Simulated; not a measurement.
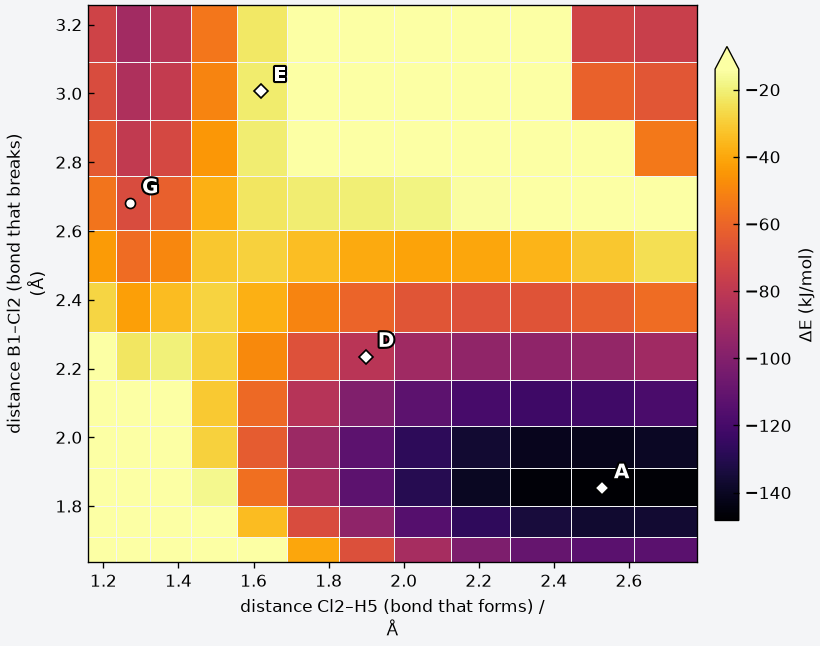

The reacting system BClH₅N (fragments BClH₅N where the first distance is long, BH₄N + ClH where the second is long). 
- The first coordinate is: distance Cl2–H5 (bond that forms); the second: distance B1–Cl2 (bond that breaks).
- Relaxed at each point: all other coordinates.
- The grid has 12 × 12 points.
- Points are written as (first, second).
- All energies are given in kJ/mol relative to a guessed transition structure relaxed with its forming and breaking bonds held.
- Energies and slopes of some neighbouring points disagree (a jump in structure or state, or too coarse a mesh). The reference is spin-restricted, so regions where a bond is pulled apart into radicals lie too high.
- Method: RKS CAM-B3LYP-D4/def2-SVP.

The picture shows one coloured cell a grid point, one colour for all values above the top of the scale, lettered points.

Is A the lowest point of the computed grid?

Answer. Yes. A, at (2.529 Å, 1.852 Å), has the lowest energy of the grid.

Rank the lettered points by energy, lowest first.

Answer. A (−148 kJ/mol), D (−82 kJ/mol), G (−70 kJ/mol), E (−21 kJ/mol).

Time and hardware: the run behind this (8 atoms in its input) needed 28 min on one thread of Arm Neoverse V1. Launch command: `dft run input.yaml --threads 1 --pin off --max-ram 2560MiB --backend cpu --events-out ev --progress --plain --runs-dir out`. The host was shared, so the time is rough. The program was a development build.
